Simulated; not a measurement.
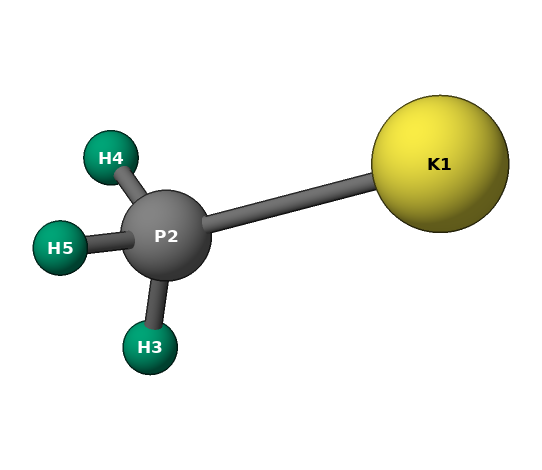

The questions are on Mulliken charges. State: charge +1, singlet. The geometry was computed by an optimisation with PBE0-D4/def2-TZVP. Properties computed with RKS PBE0-D4/def2-TZVP.

List the Mulliken charges.

| atom | value (e) |
| --- | --- |
| K1 | 0.93 |
| P2 | −0.35 |
| H3 | 0.14 |
| H4 | 0.14 |
| H5 | 0.14 |

Mulliken values depend strongly on the basis set and can even reverse the polarity of a bond.

The PBE0-D4/def2-TZVP vibrational analysis behind this (5 atoms in its input) took 15 s of wall time on 2 threads of Intel Xeon 6975P-C. The host was shared, and the program was a development build.
